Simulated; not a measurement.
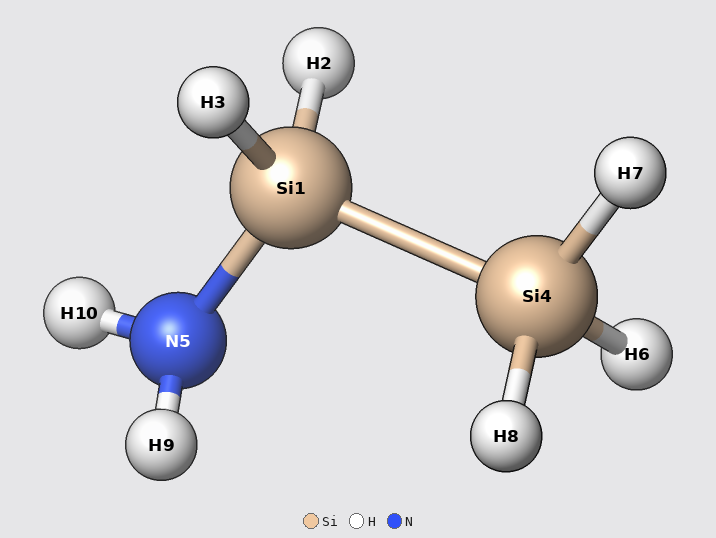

The atoms are numbered. The geometry was computed by an optimisation with PBE0-D4/def2-TZVP.

List the bonds and their lengths.

| bond | length (Å) |
| --- | --- |
| Si1–H2 | 1.488 |
| Si1–H3 | 1.497 |
| Si1–Si4 | 2.341 |
| Si1–N5 | 1.724 |
| Si4–H6 | 1.488 |
| Si4–H7 | 1.489 |
| Si4–H8 | 1.491 |
| N5–H9 | 1.007 |
| N5–H10 | 1.008 |

The PBE0-D4/def2-TZVP relaxation behind this (10 atoms in its input) took 13 s of wall time on 8 threads of Arm Neoverse V1. The host was shared with other jobs. The program was a development build.
